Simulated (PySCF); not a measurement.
# X-ray absorption calculation, with input and output: C4H10Ge2

System: C4H10Ge2, SMILES CC#[C][GeH2][CH2][GeH3].
Method: core-valence-separated TDA BHandHLYP/aug-pcX-1 H:pcseg-1 Ge:def2-SVPD, K edges, non-relativistic, gas phase (PySCF 2.14.0).

The geometry comes from this level: PBE0-D3(BJ)/def2-SVP. It belongs to a series of runs on one base structure; here: H on Ge replaced by propynyl.

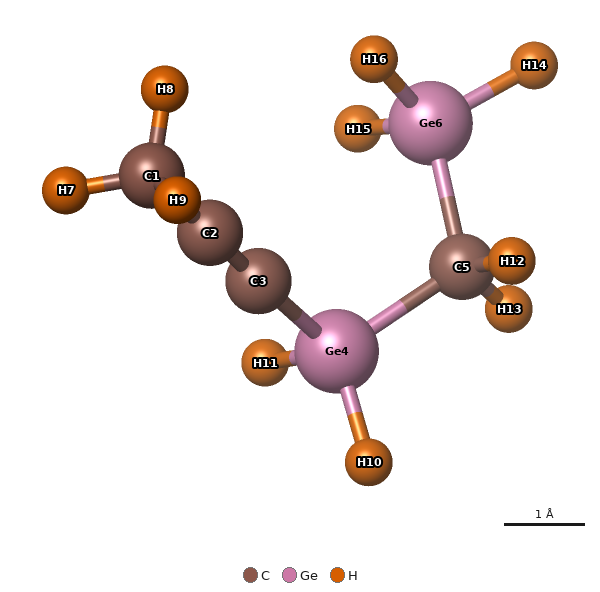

**Figure 1.** The input geometry (ball-and-stick view, seen at a tilt; atoms are numbered from 1 in the order of the input). Sticks mark near contacts. Bond lengths as drawn: C–C 1.22 to 1.45 Å, C–Ge 1.90 to 1.96 Å, C–H 1.10 Å and Ge–H 1.54 Å.

**Input**
```
{"job": {"kind": "xas", "xc": "BHandHLYP", "basis": {"default": "aug-pcX-1", "H": "pcseg-1", "Ge": "def2-SVPD"}}, "charge": 0, "multiplicity": 1}
C      3.423975     1.497807    -0.263028
C      2.326972     0.547163    -0.236266
C      1.410392    -0.255305    -0.212148
Ge    -0.064075    -1.448544    -0.156504
C     -1.715204    -0.425997    -0.362895
Ge    -1.995442     0.929842     1.021661
H      4.264982     1.147274     0.355135
H      3.105238     2.478249     0.124018
H      3.795883     1.644376    -1.289011
H      0.082741    -2.480860    -1.291218
H     -0.052250    -2.177942     1.200404
H     -1.693142     0.072803    -1.344342
H     -2.566296    -1.125183    -0.361798
H     -3.358539     1.622330     0.817666
H     -1.980877     0.267635     2.413648
H     -0.881837     1.989964     0.960600
```

The first line tells a small driver script what to run in PySCF; the rest is the geometry in Å.

Launched with:
```bash
OMP_NUM_THREADS=1 python <driver script> task.json out
```

**Output**
```
coarse grid: 60272 points
cycle   1  E = -4311.6435538887  dE = -8.358e-01  |g| = 5.224e-01  |ddm| = 6.021e+00
cycle   2  E = -4311.6623029378  dE = -1.875e-02  |g| = 4.607e-01  |ddm| = 1.713e+00
cycle   3  E = -4311.6947370727  dE = -3.243e-02  |g| = 6.575e-02  |ddm| = 6.624e-01
cycle   4  E = -4311.6950082326  dE = -2.712e-04  |g| = 6.056e-02  |ddm| = 1.806e-01
cycle   5  E = -4311.6958764351  dE = -8.682e-04  |g| = 5.448e-03  |ddm| = 7.533e-02
cycle   6  E = -4311.6958829139  dE = -6.479e-06  |g| = 2.185e-03  |ddm| = 1.258e-02
final grid: 124632 points
cycle   7  E = -4311.6958540036  dE =  7.363e-08  |g| = 2.286e-03  |ddm| = 8.771e-03
cycle   8  E = -4311.6958535937  dE =  4.099e-07  |g| = 2.632e-03  |ddm| = 6.359e-03
cycle   9  E = -4311.6958553013  dE = -1.708e-06  |g| = 3.348e-04  |ddm| = 3.677e-03
cycle  10  E = -4311.6958553287  dE = -2.741e-08  |g| = 3.791e-05  |ddm| = 4.019e-04
cycle  11  E = -4311.6958553290  dE = -3.392e-10  |g| = 9.386e-06  |ddm| = 7.033e-05
```

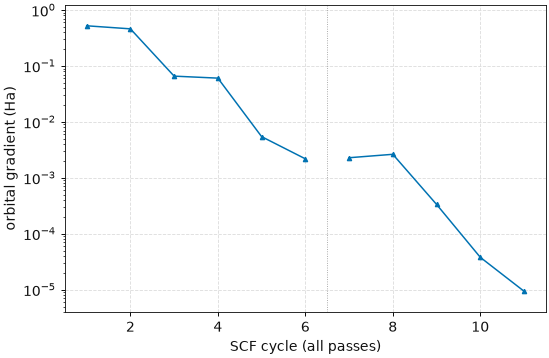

**Figure 2.** Convergence of the self-consistent field: orbital gradient against the SCF cycle. The dotted line marks the change from a coarse to the final integration grid. The first 6 cycles use a coarse grid, the final grid takes over at cycle 7, and the field converges after 11 cycles in all.

```
converged SCF energy = -4311.6958553290

C K edge
   eV          f      from atoms
  283.243   0.05347   C2
  283.247   0.05378   C2
  283.474   0.05438   C1
  283.491   0.05521   C1
  285.209   0.00076   C4
  285.718   0.00108   C2
  285.735   0.03414   C4
  285.894   0.04489   C4
  285.912   0.01570   C2
  285.961   0.00362   C0
  286.069   0.03139   C4
  286.098   0.00099   C1
  286.288   0.01012   C2
  286.366   0.01608   C0
  286.391   0.01742   C0
  286.513   0.00094   C4
  286.545   0.00255   C2
  286.759   0.00872   C2
  286.918   0.00201   C4
  287.050   0.00493   C4
```

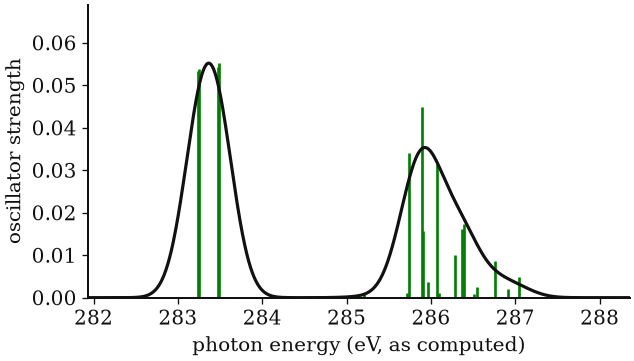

**Figure 3.** Core excitations at the C K edge, with a Gaussian envelope of 0.5 eV full width. The first lies at 283.24 eV, the strongest at 283.49 eV (f = 0.055).

**Summary**

```csv
quantity,value
outcome,converged
total energy,−4311.695855 hartree
HOMO,−8.54 eV
LUMO,0.46 eV
dipole moment,0.93 D
hardware,"1 CPU thread, shared host"
wall time,29 s
peak memory,1.3 GiB
```

**Notes**

Spin–orbit coupling is left out, which matters for the heavy atoms.

Hardware used: one thread of Arm Neoverse V1. The machine was shared with other jobs.
